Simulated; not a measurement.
GaN: single-point calculation

- system: GaN (4 atoms in the cell)
- method: DFT, PBE, all-electron LAPW, scalar-relativistic, no spin polarisation

It belongs to a series of runs on one base structure; here: bulk in the slab's orientation, LAPW. Figures and captions count atoms from 1; the log counts them from 0 in places.

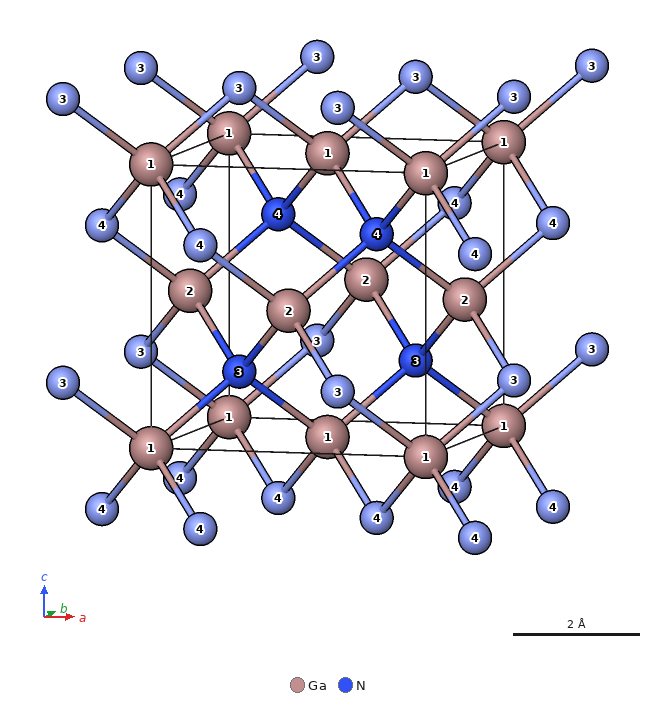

*The input geometry (ball-and-stick view of the cell 2 times as large as that of the calculation, set on its symmetry axes, seen slightly off an axis; neighbours outside the cell are drawn fainter; atoms are numbered from 1 in the order of the input).*

Near neighbours in the crystal (not all of them lie inside the picture): Ga has 4 N at 1.97 Å; N has 4 Ga at 1.97 Å.

Input
```yaml
crystal:
  lattice:
    - [-2.2742431755, 2.2742431755, 0.0]
    - [0.0, 0.0, 4.548486351]
    - [2.2742431755, 2.2742431755, 0.0]
  atoms:
    - { symbol: Ga, position: [0.0, 0.0, 0.0] }
    - { symbol: Ga, position: [0.5, 0.5, 0.5] }
    - { symbol: "N", position: [0.0, 0.25, 0.5] }
    - { symbol: "N", position: [0.5, 0.75, 0.0] }
kpoints:
  mp_grid: { grid: [8, 6, 8] }
scf:
  occupations: { method: fermi_dirac, width: 0.02 }
hamiltonian:
  xc: pbe
  pseudopotentials: { kind: all_electron, lapw: { basis_error: 0.001 } }
output:
  forces: true
  stress: true
  eigenvalues: true
```

Launch command:
```bash
dft run input.yaml --threads 1 --pin off --max-ram 3584MiB --backend cpu --events-out ev --progress --plain --runs-dir out
```

The program's output
```
LAPW: plane waves up to 10.416 Å⁻¹, error target 1.0e-3 eV per atom; small_component_spin mean_spin; N in spheres of 0.866 Å, 7 of its electrons in bands, Dirac shells []; Ga in spheres of 1.104 Å, 21 of its electrons in bands, Dirac shells [] (how accurate: hamiltonian.pseudopotentials.lapw.basis_error, Limitations)
Engine: dft, x86_64-unknown-linux-gnu
Pseudopotentials: kind: all_electron
Pseudopotential: Ga, LAPW, valence charge 21, lapw/all_electron/scalar/gaussian/Ga, Koelling and Harmon's equation, gaussian nucleus
Pseudopotential: N, LAPW, valence charge 7, lapw/all_electron/scalar/gaussian/N, Koelling and Harmon's equation, gaussian nucleus
Functional definition: PBE
  parameter kappa = 0.804
  parameter beta = 0.06672455060314922
  exchange = pbe_x(kappa = kappa, mu = beta*pi^2/3)
  correlation = pbe_c(beta = beta)
Crystal: 4 atoms, lattice volume = 47.051 Å³
Basis set: ecut = 413.3653825453846 eV, 903 PW (Γ), exchange–correlation at level 2
Bands: 34, of which v1, the nominal top of the filled ones, is band 28 counted from 1 (27 counted from 0)
Symmetry: 16 space group operations
Space group: F-43m (ITA 216), of the structure as read, at distance tolerance 3.6e-5 Å
k-points: 60 of 384 (time reversal used)
Non-local potential: Ga, projectors of the file, none
Non-local potential: N, projectors of the file, none
Initial density: superposition of atomic densities (chi_scale 0.1, normalization cell, long waves kept (reshape's long-wave potential 0.00 eV rms))
Initial wavefunctions: plane waves of lowest kinetic energy (no species holds an atomic orbital)
Functional: x = pbe(κ = 0.804, μ = 0.2195149727645171), c = pbe(β = 0.06672455060314922)
iter 1 solved again at ethr=1.87e-2 eV; its pass at ethr=1.00e-1 eV (dr2=1.04e1 eV) is discarded
SCF iter   1: F=—  HF=-108785.635245 eV  |F-HF|=—  |Δ(HF+E_count)|=         —  Δρ=1.32e-1  dr2=1.04e1  ethr=1.87e-2  ⟨swp⟩=2.0  Hψ=13392  notcnv=0
preconditioner: auto → Resta (q_TF=auto, 2.809 Å⁻¹)  ε∞=4.6  [insulator: Δε(μ)=3.002 eV  Ē_g=17.034 eV  σ=0.020 eV  W_gap=1.00  n_scr=20 (ndim 8)  ℏωp=32.5 eV  f_vac=0.000  D(μ)=0.00/eV (n_scr^D=0)  ε∞_Penn≈4.6]
iter 2 solved again at ethr=6.25e-4 eV; its pass at ethr=1.87e-2 eV (dr2=3.50e-1 eV) is discarded
SCF iter   2: F=—  HF=-108781.832853 eV  |F-HF|=—  |Δ(HF+E_count)|=    3.80e0  Δρ=2.97e-2  dr2=3.49e-1  ethr=6.25e-4  ⟨swp⟩=2.0  Hψ=10728  notcnv=0
SCF iter   3: F=—  HF=-108781.769863 eV  |F-HF|=—  |Δ(HF+E_count)|=         —  Δρ=2.43e-2  dr2=3.50e-1  ethr=6.24e-4  ⟨swp⟩=2.0  Hψ=6180  notcnv=0
the basis was enlarged: its passes take 373.5 KiB over the memory plan, 1 of 1 planned eigensolver slots
SCF iter   4: F=—  HF=-108781.815087 eV  |F-HF|=—  |Δ(HF+E_count)|=   4.52e-2  Δρ=8.15e-3  dr2=3.93e-2  ethr=6.24e-4  ⟨swp⟩=2.0  Hψ=6176  notcnv=0
SCF iter   5: F=—  HF=-108781.735515 eV  |F-HF|=—  |Δ(HF+E_count)|=   7.96e-2  Δρ=2.57e-3  dr2=2.76e-3  ethr=7.02e-5  ⟨swp⟩=2.0  Hψ=6181  notcnv=0  defer=1
SCF iter   6: F=—  HF=-108781.736132 eV  |F-HF|=—  |Δ(HF+E_count)|=   6.16e-4  Δρ=6.73e-4  dr2=2.41e-4  ethr=4.92e-6  ⟨swp⟩=3.0  Hψ=6457  notcnv=0  defer=2
SCF iter   7: F=—  HF=-108781.736396 eV  |F-HF|=—  |Δ(HF+E_count)|=   2.64e-4  Δρ=2.30e-4  dr2=2.91e-5  ethr=4.29e-7  ⟨swp⟩=3.0  Hψ=6213  notcnv=0
SCF iter   8: F=—  HF=-108781.736403 eV  |F-HF|=—  |Δ(HF+E_count)|=   6.49e-6  Δρ=2.43e-5  dr2=2.45e-7  ethr=5.20e-8  ⟨swp⟩=3.0  Hψ=6246  notcnv=0
SCF iter   9: F=-108781.736403 eV  HF=-108781.736403 eV  |F-HF|=1.04e-8  |Δ(HF+E_count)|=   1.15e-7  Δρ=4.90e-6  dr2=1.11e-8  ethr=4.38e-10  ⟨swp⟩=3.0  Hψ=6050  notcnv=0
SCF 1 converged in 9 iterations: F = -108781.736403 eV  dr2 = 1.11e-8
SCF converged after 9 iterations
Free energy (F): -108781.736403 eV
Harris-Foulkes:  -108781.736403 eV  (|F-HF|=1.04e-8)
Internal energy: -108781.736403 eV  (E = F + TS)
E sigma→0 (E₀):  -108781.736403 eV
Fermi energy:    11.733041 eV
--- Per-component energies (eV) ---
  E_band       = -2926.898087
  E_kinetic    = 110853.476312
  E_xc         = -4496.529085
  E_electrostatic = -215138.683630  (all electrons and nuclei)
  E_smearing   = -0.000000  (= −TS)
  E_closure    = 0.000000  (closes the sum)
  E_atoms      = -108757.374148  (free atoms, spherical and without spin; not in F)
  Σ components = -108781.736403   (vs F -108781.736403, Δ=0.00e0)
  Basis errors (estimates in eV, not in F): energy 4.4e-4 per atom: plane waves 4.0e-4 (2.4e-4 summed), levels above the bands 1.3e-206, relativity 3.8e-8, radial functions 4.4e-5, core shells 1.7e-10; eigenvalues (radial functions only) 6.7e-6; not estimated: angular momenta, meshes, grids; target (lapw.basis_error) 1.0e-3; muffin-tin radii N 0.866 Å, Ga 1.104 Å
--- Forces (eV/Å), atoms counted from 1 ---
  atom   1  Ga    -0.00000000     0.00000000    -0.00000000
  atom   2  Ga    -0.00000000     0.00000000    -0.00000000
  atom   3  N      0.00000000    -0.00000000     0.00000000
  atom   4  N     -0.00000000     0.00000000     0.00000000
  max |Σ_I F_I| component: 2.78e-17 eV/Å
--- Stress (GPa, compression-positive) ---
       -0.079835      -0.000000       0.000000
       -0.000000      -0.079835       0.000000
        0.000000       0.000000      -0.088728
  P = ⅓ Tr σ = -0.0828 GPa (-0.828 kbar)
--- Band table (eV; the first three rows and the last of 60) ---
  k-point 0: bands = ["-364.2410", "-364.2410", "-131.1107", "-131.1107", "-81.8548", "-81.8541", "-81.8541", "-81.8536", "-81.8536", "-81.8536", "-4.7571", "-3.8215", "-2.5275", "-2.5275", "-2.5275", "-2.4463", "-2.2507", "-2.2507", "-2.2385", "-2.2385", "-2.1679", "-0.5337", "4.9314", "8.3377", "8.3377", "10.9419", "10.9419", "10.9419", "12.4995", "14.2901", "17.4452", "21.0829", "21.0829", "21.0829"]
  k-point 1: bands = ["-364.2410", "-364.2410", "-131.1107", "-131.1107", "-81.8548", "-81.8542", "-81.8541", "-81.8537", "-81.8537", "-81.8536", "-4.6503", "-3.8210", "-2.5165", "-2.5105", "-2.4858", "-2.4332", "-2.2736", "-2.2619", "-2.2432", "-2.2360", "-2.1780", "-0.4646", "5.0236", "7.7163", "8.4725", "9.8612", "10.6888", "10.8975", "13.4254", "14.8664", "17.8738", "20.5498", "21.2248", "21.2806"]
  k-point 2: bands = ["-364.2410", "-364.2410", "-131.1107", "-131.1107", "-81.8546", "-81.8544", "-81.8540", "-81.8540", "-81.8538", "-81.8537", "-4.3860", "-3.8281", "-2.4861", "-2.4758", "-2.4191", "-2.3269", "-2.2940", "-2.2926", "-2.2531", "-2.2083", "-2.2023", "-0.3904", "5.1899", "6.8372", "8.2606", "8.8484", "9.9542", "10.7414", "14.7078", "15.8945", "18.5889", "19.7696", "21.2368", "21.5651"]
  k-point 59: bands = ["-364.2410", "-364.2410", "-131.1107", "-131.1107", "-81.8545", "-81.8545", "-81.8544", "-81.8544", "-81.8542", "-81.8542", "-3.8173", "-3.8173", "-2.3899", "-2.3899", "-2.3696", "-2.3696", "-2.2291", "-2.2291", "-2.2273", "-2.2273", "-0.2771", "-0.2771", "5.3512", "5.3512", "7.3710", "7.3710", "7.4406", "7.4406", "17.1076", "17.1076", "19.0597", "19.0597", "21.0029", "21.0029"]
```

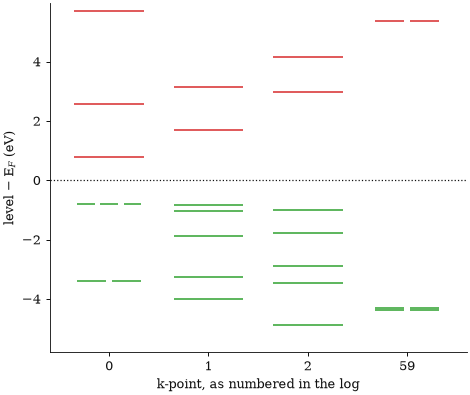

*Kohn–Sham levels near the Fermi level (dotted) at the few k-points that the log prints; levels within 0.02 eV of each other stand side by side.*

Among these points the highest filled and lowest empty levels are 1.56 eV apart, which is the gap on the mesh.

Key numbers

| quantity | value |
| --- | --- |
| outcome | converged |
| space group (tolerance 0.01 Å) | F-43m (216) |
| electrons in bands (core shells apart) | 56 |
| free energy | −108781.7364 eV |
| Fermi energy | 11.733 eV |
| gap on the k-point mesh | 1.56 eV |
| pressure | −0.08 GPa |
| largest force (length of the vector) | under 0.001 eV/Å |
| hardware | 1 thread of Intel Xeon (Granite Rapids), 64 GiB of memory available, shared host |
| wall time | 48 s |
| peak memory | 0.54 GiB |
